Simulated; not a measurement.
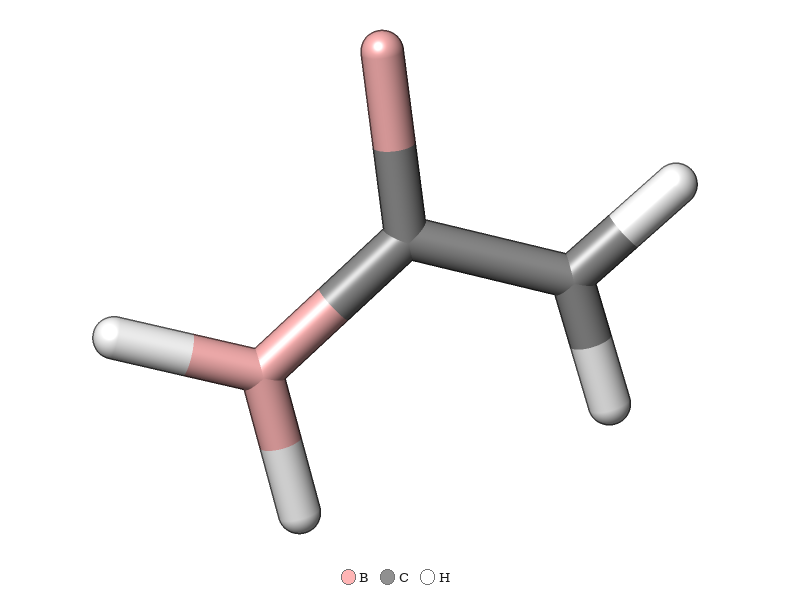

The computed structure is the end point of a PBE0-D4/def2-TZVP optimisation. No frequency run is at hand to confirm it as a minimum. Method: RKS B3LYP-D4/def2-TZVPP.

**Give the dispersion correction at this level.**

−23.3 kJ/mol.

The B3LYP-D4/def2-TZVPP run behind this (8 atoms in its input) took 2.6 s (wall time) on 2 threads of Arm Neoverse V2. The host was shared, so the time is rough. The program was a development build.
